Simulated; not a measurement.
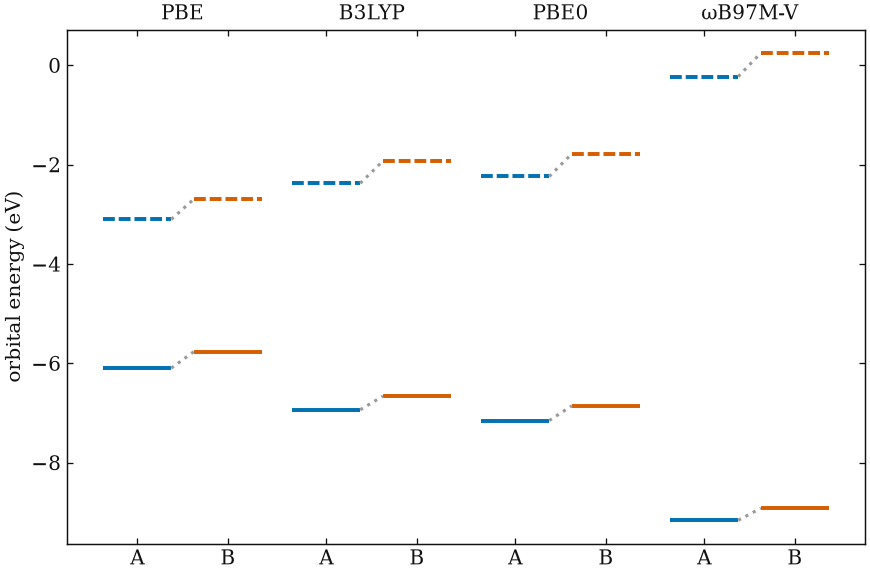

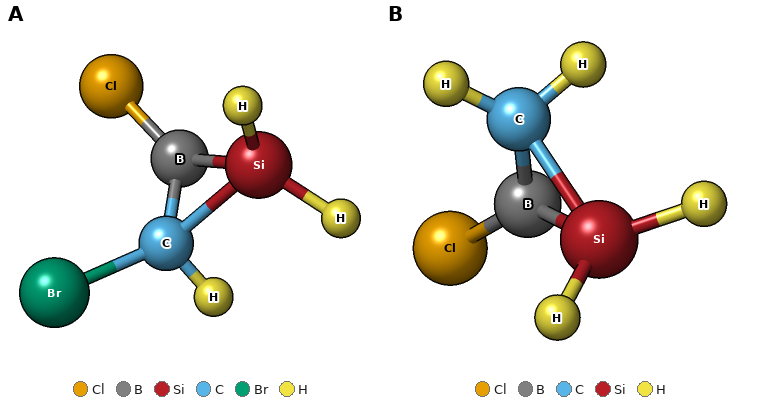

One change: A, CH₃BBrClSi (SMILES ClB1[SiH2][C@H]1Br), becomes B, CH₄BClSi (SMILES ClB1C[SiH2]1). Br on C is replaced by H. HOMO (solid) and LUMO (dashed) computed in def2-TZVPP at PBE0-D4/def2-TZVP geometries, both minima by their frequencies, gas phase. Empty levels above zero depend strongly on the basis.

What does the change do to HOMO and LUMO?

Answer. PBE: the HOMO rises by 0.33 eV, the LUMO rises by 0.41 eV, and the separation goes from 3.00 to 3.07 eV. B3LYP: the HOMO rises by 0.27 eV, the LUMO rises by 0.45 eV, and the separation goes from 4.56 to 4.73 eV. PBE0: the HOMO rises by 0.30 eV, the LUMO rises by 0.46 eV, and the separation goes from 4.92 to 5.08 eV. ωB97M-V: the HOMO rises by 0.24 eV, the LUMO rises by 0.48 eV, and the separation goes from 8.93 to 9.17 eV.

Do the functionals agree on the effect?

Answer. They agree on the direction for both levels; the HOMO shift lies between 0.24 and 0.33 eV and the LUMO shift between 0.41 and 0.48 eV, while the separations themselves differ by up to 6.1 eV between functionals.
